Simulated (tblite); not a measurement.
# Run report: Ga2SbAs, single-point calculation

Ga2SbAs (P3m1, 4 atoms in the cell), computed with GFN2-xTB tight binding on a periodic cluster of cells at the zone centre (tblite 0.8.0).

The structure was built on a prototype by a generator; it need not be a known phase. The run did not end well. The geometry comes from this level: r2SCAN.

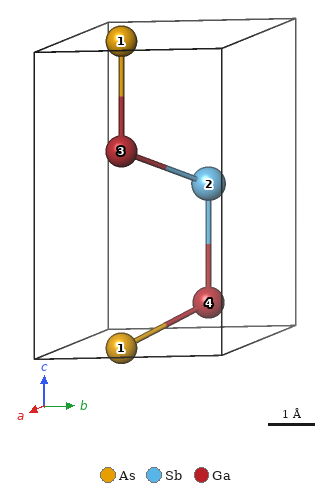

Fig. 1: The structure (ball-and-stick view of the cell of the calculation, seen slightly off an axis; atoms are numbered from 1 in the order of the input). Near neighbours in the crystal (not all of them lie inside the picture): As has 4 Ga at 2.46 to 2.52 Å; Sb has 4 Ga at 2.60 to 2.66 Å; Ga has 1 As at 2.46 Å and 3 Sb at 2.60 Å; Ga has 3 As at 2.52 Å and 1 Sb at 2.66 Å.

### Outcome

| quantity | value |
| --- | --- |
| outcome | not converged |
| space group (tolerance 0.01 Å) | P3m1 (156) |
| hardware | 1 thread of Arm Neoverse V2, 24 GiB of memory available, shared host |
| wall time | 28 s |
| peak memory | 0.15 GiB |

The run did not converge. Its last values are not results.

### Input file
```python
import json
from ase import Atoms
from ase.build import make_supercell
from ase.units import Bohr, GPa, Hartree
from tblite.interface import Calculator

atoms = Atoms(['As', 'Sb', 'Ga', 'Ga'],
              cell=[[4.16544524, 0.0, 0.0], [-2.08272262, 3.6073814, 0.0], [0.0, 0.0, 6.86978223]],
              scaled_positions=[[0.666666667, 0.333333333, -0.000612798], [0.333333333, 0.666666667, 0.498581868], [0.666666667, 0.333333333, 0.640681592], [0.333333333, 0.666666667, 0.111349339]],
              pbc=True)
cluster = make_supercell(atoms, [[3, 0, 0], [0, 3, 0], [0, 0, 2]])
calc = Calculator('GFN2-xTB', cluster.numbers, cluster.positions / Bohr, lattice=cluster.cell[:] / Bohr, periodic=cluster.pbc)
calc.set('temperature', 0.02 / Hartree)
calc.set('max-iter', 150)
res = calc.singlepoint()
levels = res.get('orbital-energies') * Hartree
nv = round(res.get('orbital-occupations').sum() / 2)
cells = len(cluster) // len(atoms)
out = {'energy_per_cell': res.get('energy') * Hartree / cells, 'homo': levels[nv - 1], 'lumo': levels[nv],
       'stress': (-res.get('virial') * Hartree / cluster.get_volume() / GPa).tolist(), 'charges': res.get('charges')[:len(atoms)].tolist(), 'electrons': 2 * nv / cells}
json.dump(out, open('results.json', 'w'))
for key, value in out.items():
    print(key, value)
```

Command:
```bash
python run.py
```

### Log
```
------------------------------------------------------------
  cycle        total energy    energy error   density error
------------------------------------------------------------
      1     -121.0005611059  -1.2142371E+02   4.3022969E-01
      2     -105.4249045808   1.5575657E+01   9.0543875E-01
      3     -126.1816808076  -2.0756776E+01   3.9446731E-01
      4     -124.2077662692   1.9739145E+00   4.4143847E-01
      5     -125.5823168516  -1.3745506E+00   4.5358902E-01
      6     -125.1616653451   4.2065151E-01   3.7412385E-01
      7     -125.8242302981  -6.6256495E-01   2.4263970E-01
      8     -126.4471685759  -6.2293828E-01   1.8773711E-01
      9     -126.7645508871  -3.1738231E-01   1.2626715E-01
     10     -126.6245847964   1.3996609E-01   1.4562925E-01
     11     -126.5374975850   8.7087211E-02   1.4641761E-01
     12     -126.4466763590   9.0821226E-02   1.4094075E-01
     13     -126.6256337356  -1.7895738E-01   9.5602354E-02
     14     -126.7650900785  -1.3945634E-01   3.9884183E-02
     15     -126.7690249329  -3.9348544E-03   3.9192676E-02
     16     -126.7706256634  -1.6007305E-03   3.8425049E-02
     17     -126.7656384173   4.9872461E-03   4.3097397E-02
     18     -126.7706390378  -5.0006204E-03   3.8181838E-02
     19     -126.7736084946  -2.9694569E-03   3.5185467E-02
     20     -126.7715793136   2.0291811E-03   3.0027781E-02
     21     -126.7787158950  -7.1365814E-03   2.3036866E-02
     22     -126.7914535238  -1.2737629E-02   1.6340750E-02
     23     -126.7944265839  -2.9730601E-03   1.4796169E-02
     24     -126.7961850967  -1.7585128E-03   1.4182348E-02
     25     -126.7958456237   3.3947296E-04   1.4207028E-02
     26     -126.7970547832  -1.2091595E-03   1.4343063E-02
     27     -126.7999500854  -2.8953022E-03   1.3594077E-02
     28     -126.7992294614   7.2062395E-04   1.4683915E-02
     29     -126.8031857911  -3.9563297E-03   1.3701852E-02
     30     -126.8043078202  -1.1220290E-03   1.2469950E-02
     31     -126.8025608189   1.7470012E-03   1.6324572E-02
     32     -126.8036629355  -1.1021165E-03   1.5710350E-02
     33     -126.8047474031  -1.0844676E-03   1.3816136E-02
     34     -126.8038421164   9.0528667E-04   1.5143110E-02
     35     -126.8039901074  -1.4799094E-04   1.4626910E-02
     36     -126.8045947229  -6.0461556E-04   1.3782201E-02
     37     -126.8059551261  -1.3604031E-03   1.2857450E-02
     38     -126.8060345034  -7.9377334E-05   1.2976358E-02
     39     -126.8080468945  -2.0123911E-03   1.2919200E-02
     40     -126.8090681808  -1.0212863E-03   1.2059780E-02
     41     -126.8090495203   1.8660494E-05   1.2100571E-02
     42     -126.8088232165   2.2630375E-04   1.1606776E-02
     43     -126.8100202284  -1.1970119E-03   1.0549862E-02
     44     -126.8123660095  -2.3457811E-03   1.0171224E-02
     45     -126.8133817980  -1.0157886E-03   1.0546585E-02
     46     -126.8127012852   6.8051288E-04   1.0054835E-02
     47     -126.8140243022  -1.3230170E-03   9.3126336E-03
     48     -126.8389085536  -2.4884251E-02   2.8374939E-02
     49     -126.8100885975   2.8819956E-02   6.9544623E-03
     50     -126.8076642259   2.4243716E-03   8.7128130E-03
     51     -126.8057323847   1.9318412E-03   1.0454289E-02
     52     -126.8044606848   1.2716999E-03   1.1620525E-02
     53     -126.8036686460   7.9203885E-04   1.2378528E-02
     54     -126.7986825350   4.9861110E-03   1.6753120E-02
     55     -126.7980995211   5.8301393E-04   1.7196950E-02
     56     -126.7948891465   3.2103746E-03   1.9757663E-02
     57     -126.7915939375   3.2952090E-03   2.2255853E-02
     58     -126.7908328390   7.6109843E-04   2.2840547E-02
     59     -126.7907760356   5.6803422E-05   2.2886533E-02
     60     -126.7916216484  -8.4561276E-04   2.2263950E-02
     61     -126.7981433593  -6.5217109E-03   1.7073943E-02
     62     -126.8002428581  -2.0994988E-03   1.5238277E-02
     63     -126.8004504147  -2.0755655E-04   1.5067614E-02
     64     -126.8029021321  -2.4517174E-03   1.2861854E-02
     65     -126.8050011368  -2.0990047E-03   1.0921449E-02
     66     -126.8061434603  -1.1423235E-03   9.8821326E-03
     67     -126.8059377375   2.0572273E-04   1.0070956E-02
     68     -126.8083690968  -2.4313592E-03   8.0392372E-03
     69     -126.8090153474  -6.4625059E-04   7.5947899E-03
     70     -126.8089919199   2.3427513E-05   7.6091518E-03
     71     -126.8088900712   1.0184868E-04   7.6606441E-03
     72     -126.8098064847  -9.1641354E-04   7.1460507E-03
     73     -126.8117613790  -1.9548943E-03   6.7577583E-03
     74     -126.8131493948  -1.3880158E-03   7.1602263E-03
     75     -126.8129496688   1.9972596E-04   7.0797693E-03
     76     -126.8133806555  -4.3098667E-04   7.3207509E-03
     77     -126.8152209083  -1.8402528E-03   8.6039903E-03
     78     -126.8163278866  -1.1069783E-03   9.5388305E-03
     79     -126.8161620218   1.6586485E-04   9.3953842E-03
     80     -126.8165323150  -3.7029324E-04   9.7279744E-03
     81     -126.8151748622   1.3574528E-03   8.5701267E-03
     82     -126.8123097339   2.8651283E-03   6.9735036E-03
     83     -126.8111384074   1.1713265E-03   6.8949130E-03
     84     -126.8112297093  -9.1301932E-05   6.8883017E-03
     85     -126.8103455862   8.8412310E-04   7.0628301E-03
     86     -126.8097903284   5.5525784E-04   7.2796342E-03
     87     -126.8097733961   1.6932276E-05   7.2842287E-03
     88     -126.8097551396   1.8256530E-05   7.2925566E-03
     89     -126.8104327014  -6.7756179E-04   7.0314024E-03
     90     -126.8108619958  -4.2929441E-04   6.9200301E-03
     91     -126.8107855994   7.6396398E-05   6.9335120E-03
     92     -126.8116683348  -8.8273539E-04   6.8611100E-03
     93     -126.8118430713  -1.7473653E-04   6.8731845E-03
     94     -126.8122291168  -3.8604550E-04   6.9311916E-03
     95     -126.8119873083   2.4180853E-04   6.8883318E-03
     96     -126.8124049185  -4.1761020E-04   6.9683164E-03
     97     -126.8110208555   1.3840629E-03   6.8910097E-03
     98     -126.8088215450   2.1993105E-03   7.7981683E-03
     99     -126.8083101385   5.1140656E-04   8.1429772E-03
    100     -126.8082315480   7.8590421E-05   8.1993266E-03
    101     -126.8086978645  -4.6631645E-04   7.8763525E-03
    102     -126.8091553707  -4.5750624E-04   7.5925521E-03
    103     -126.8089602080   1.9516271E-04   7.7090948E-03
    104     -126.8092104923  -2.5028427E-04   7.5587523E-03
    105     -126.8102723154  -1.0618231E-03   7.0659075E-03
    106     -126.8096582397   6.1407576E-04   7.3201781E-03
    107     -126.8088683668   7.8987282E-04   7.7614853E-03
    108     -126.8116769254  -2.8085585E-03   6.8559114E-03
    109     -126.8151526369  -3.4757116E-03   8.5258201E-03
    110     -126.8162770776  -1.1244407E-03   9.4745424E-03
    111     -126.8161182988   1.5877875E-04   9.3349888E-03
    112     -126.8150538291   1.0644697E-03   8.4507983E-03
    113     -126.8135202454   1.5335837E-03   7.4228964E-03
    114     -126.8121807597   1.3394857E-03   6.9204242E-03
    115     -126.8121929767  -1.2217065E-05   6.9229019E-03
    116     -126.8124804469  -2.8747019E-04   6.9943517E-03
    117     -126.8103778352   2.1026117E-03   7.0346990E-03
    118     -126.8095235795   8.5425573E-04   7.3895388E-03
    119     -126.8093617692   1.6181022E-04   7.4737903E-03
    120     -126.8018505566   7.5112126E-03   1.3727689E-02
    121     -126.7992070369   2.6435197E-03   1.6058748E-02
    122     -126.8013431521  -2.1361152E-03   1.4196488E-02
    123     -126.8027841421  -1.4409900E-03   1.2908317E-02
    124     -126.8052003133  -2.4161712E-03   1.0729356E-02
    125     -126.8058309325  -6.3061926E-04   1.0166451E-02
    126     -126.8051060419   7.2489060E-04   1.0810445E-02
    127     -126.8047920369   3.1400499E-04   1.1094680E-02
    128     -126.8058848182  -1.0927813E-03   1.0122866E-02
    129     -126.8072555842  -1.3707660E-03   8.9585698E-03
    130     -126.8080698586  -8.1427440E-04   8.3259432E-03
    131     -126.8080545524   1.5306253E-05   8.3373066E-03
    132     -126.8092758255  -1.2212732E-03   7.5377550E-03
    133     -126.8123919970  -3.1161715E-03   6.9834588E-03
    134     -126.8133700496  -9.7805251E-04   7.3592159E-03
    135     -126.8125328037   8.3724587E-04   7.0215964E-03
    136     -126.8106424832   1.8903205E-03   6.9697879E-03
    137     -126.8066466263   3.9958569E-03   9.4519713E-03
    138     -126.8104226048  -3.7759785E-03   7.0313379E-03
    139     -126.8128515241  -2.4289193E-03   7.1254537E-03
    140     -126.7967837746   1.6067749E-02   1.8080731E-02
    141     -126.7869292272   9.8545474E-03   2.5527332E-02
    142     -126.8025347173  -1.5605490E-02   1.3128002E-02
    143     -126.8149646497  -1.2429932E-02   8.4172734E-03
    144     -126.8242568356  -9.2921859E-03   1.6961837E-02
    145     -126.8571435835  -3.2886748E-02   3.9467148E-02
    146     -127.0879080439  -2.3076446E-01   1.0774662E-01
    147     -128.8038171830  -1.7159091E+00   2.7378193E-01
    148     -131.3489073225  -2.5450901E+00   4.0918920E-01
    149     -127.9086687822   3.4402385E+00   2.0361377E-01
    150     -126.8691450266   1.0395238E+00   4.6480255E-02
------------------------------------------------------------

 total:                                  27.050 sec
tblite.exceptions.TBLiteRuntimeError: SCF not converged in 150 cycles
```
